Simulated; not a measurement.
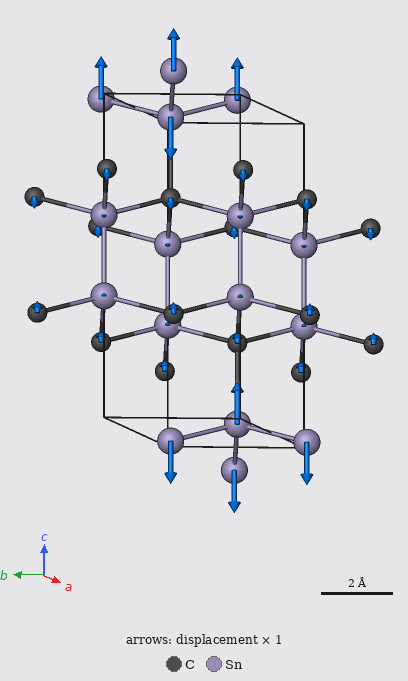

This is a relaxation of crystalline Sn₂C (a generated structure, set up in P-3m1). The starting structure is drawn; blue arrows show the displacements (the part carried along by the change of the cell is left out), at their true length.

Style: ball-and-stick. Shown: the cell of the calculation, from a free direction.

Level of theory: DFT, PBE, plane waves, PAW.

Input file:
```yaml
crystal:
  lattice:
    - [3.853863862, 0.0, 0.0]
    - [-1.926931931, 3.3375440072, 0.0]
    - [0.0, 0.0, 9.44]
  atoms:
    - { symbol: C, position: [0.3333333333, 0.6666666667, 0.7083333333] }
    - { symbol: Sn, position: [0.0, 0.0, 0.375] }
    - { symbol: Sn, position: [0.6666666667, 0.3333333333, 0.0416666667] }
    - { symbol: Sn, position: [0.0, 0.0, 0.625] }
    - { symbol: C, position: [0.6666666667, 0.3333333333, 0.2916666667] }
    - { symbol: Sn, position: [0.3333333333, 0.6666666667, 0.9583333333] }
kpoints:
  mp_grid: { grid: [12, 12, 4] }
hamiltonian:
  xc: pbe
scf:
  occupations: { method: fermi_dirac, width: 0.02 }
relax:
  f_tol: 0.005
  cell: {}
```

Command:
```bash
dft run input.yaml --threads 4 --pin off --max-ram 6451MiB --backend cpu --events-out ev --progress --plain --runs-dir out
```

**Which element moves most?**

Tin: up to 1.26 Å, against 0.35 Å for carbon.

**What happened in the run?**

The largest moves relative to the cell, 1.26 Å, are those of Sn3 and Sn6. Sn3 goes along +c. Largest moves by element: Sn 1.26 Å, C 0.35 Å. The volume changes by +11.0 %, with a = b 3.854 → 3.530 Å (−8.4 %), c 9.440 → 12.487 Å (+32.3 %). Among the contacts that change: Sn3–Sn6 2.360 → 4.098 Å, Sn2–Sn4 2.360 → 2.944 Å, C1–Sn4 2.360 → 2.182 Å, C1–Sn6 2.360 → 2.216 Å. Near contacts open, among them: Sn3–Sn6 (2.36 → 4.10 Å). The space group stays P-3m1 (No. 164). The energy falls by 5.634 eV per cell of the calculation in 17 accepted moves (20 points after the start). The largest force component goes from 7.3 to 0.00037 eV/Å. The pressure goes from 19.63 to 0.00 GPa. At 3 points the geometry stayed and the basis and grid were re-selected for the new cell (energy shift of 0.133 eV per cell of the calculation at most each time). The run took 55 s on 4 threads of Intel(R) Xeon(R) 6975P-C (Granite Rapids), with other jobs on the host, peak memory 0.69 GiB.
